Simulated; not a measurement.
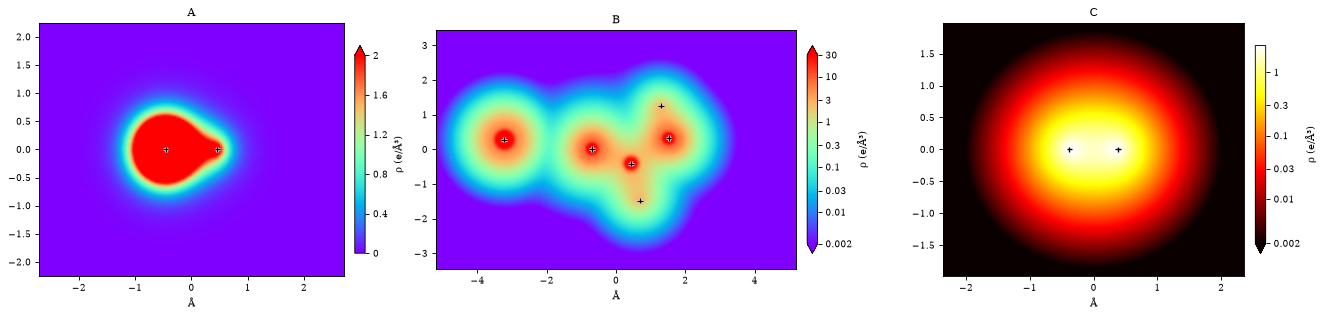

The total electron density of 3 systems, each on a plane through atoms (crosses mark nuclei in the plane).

Computed with RKS PBE0-D4/def2-TZVPPD.

System 1: HF, a plane that holds the molecular axis. Geometry: PBE0-D4/def2-TZVP.

```xyz
2

F     0.6868    0.0702   -2.3147
H     0.8219   -0.2885   -1.4784
```

System 2: H₂, a plane that holds the molecular axis. Geometry: PBE0-D4/def2-TZVP.

```xyz
2

H     0.0579   -0.0228    1.3659
H     0.0255   -0.0101    0.6063
```

System 3: CH₂KO₂ (charge +1), the molecular plane. Geometry: PBE0-D4/def2-TZVP.

```xyz
6

K    -0.2896    0.0145   -3.2362
O     0.4661    0.2969    1.4515
C    -0.2313   -0.2507    0.4930
O    -0.0928   -0.0249   -0.6905
H     1.1180    0.9162    1.0859
H    -0.9703   -0.9520    0.8964
```

> Which map belongs to which system?

Panel A is system 1, HF: the plane holds F and H. F–H (0.92 Å): the density is about 4.8 e/Å³ at the midpoint. Panel B is system 3, CH₂KO₂: the plane holds K, O, C and H. C–O (1.21 Å): ρ at the midpoint is about 3.3 e/Å³. Panel C is system 2, H₂: the plane holds H. H–H (0.76 Å): the density is about 1.7 e/Å³ at the midpoint.

Run times: 3 timed runs behind this (PBE0-D4/def2-TZVPPD; inputs of 2 to 6 atoms) took 0.1 to 3.4 s of wall time each, on 2 threads (processor not recorded). Launch command: `dft run in.yaml --threads 2 --pin off --events-out ev --progress --plain --max-ram 5222MiB`. The program was a development build.
